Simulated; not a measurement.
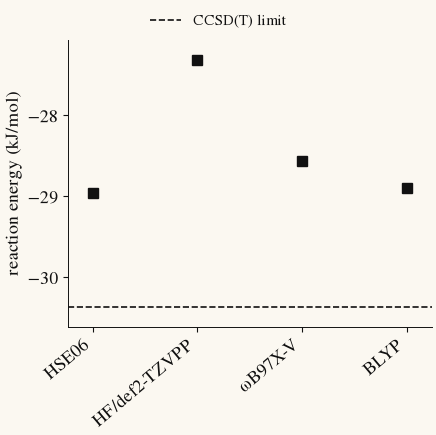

Electronic reaction energy of C₆H₇N (Cc1ccccn1) + Si₂H₆O (O[SiH2][SiH3]) → CH₈OSi₂ (C[SiH](O)[SiH3]) + C₅H₅N (c1ccncc1) (SMILES in brackets) at several levels (functionals in def2-TZVPP unless a basis is named), isolated molecules at PBE0-D4 triple-zeta geometries, minima by their frequencies, no zero-point or thermal terms. The line is frozen-core CCSD(T) at the basis limit (MP2 extrapolated from triple and quadruple zeta, plus CCSD(T) less MP2 in a smaller set). No dispersion term is added to HSE06 and BLYP.

> What do zero-point energy and temperature add?

Zero-point change 3.5 kJ/mol; at 298.15 K and 1 bar the CCSD(T) limit plus thermal terms gives an enthalpy of reaction of −26.7 and a free energy of −24.9 kJ/mol (harmonic PBE0-D4 modes, ideal gas).

> What range do the values span, the line included?

From −30.4 kJ/mol (CCSD(T) limit) to −27.3 kJ/mol (HF/def2-TZVPP).
